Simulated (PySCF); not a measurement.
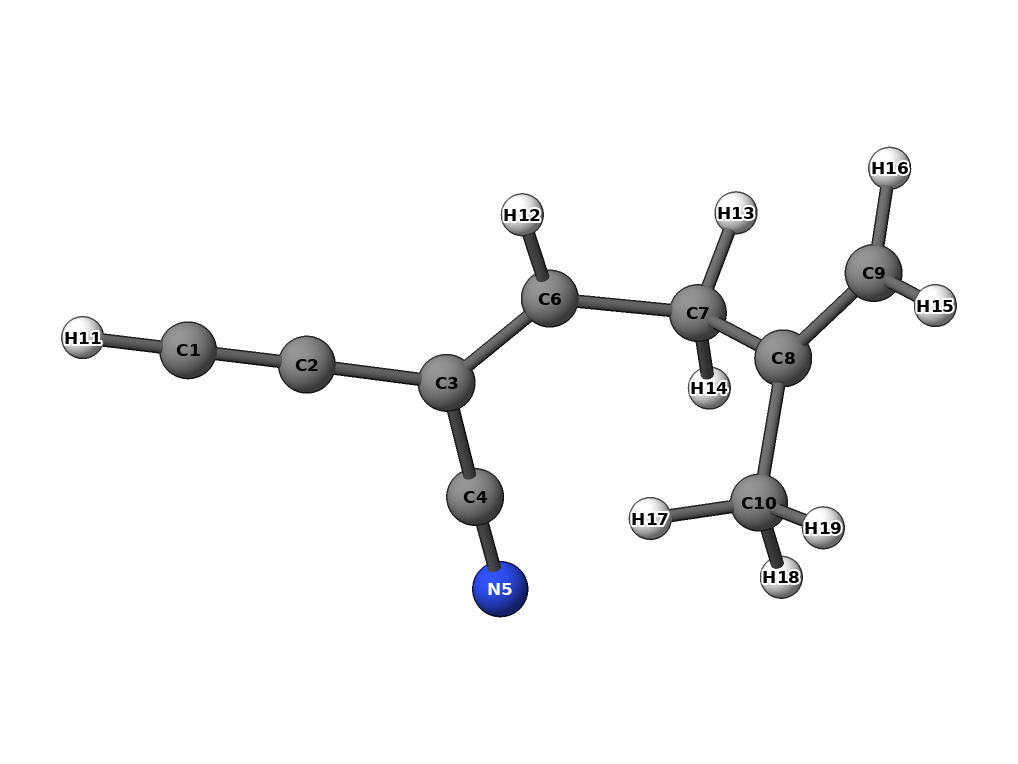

The questions are on IAO charges. Computed geometry: PBE0-D3(BJ)/def2-SVP optimisation. No frequency run is at hand to confirm it as a minimum. Properties computed with PBE0/pcSseg-1, gas phase (PySCF 2.14.0).

List the IAO charges.

```tsv
atom	value (e)
C1	−0.20
C2	−0.03
C3	−0.07
C4	0.14
N5	−0.23
C6	−0.06
C7	−0.27
C8	0.03
C9	−0.33
C10	−0.42
H11	0.21
H12	0.17
H13	0.16
H14	0.16
H15	0.15
H16	0.14
H17	0.15
H18	0.15
H19	0.15
```

Timing: the PBE0/pcSseg-1 NMR shielding run behind this (19 atoms in its input) needed 42 s of wall time on one thread (processor not recorded).
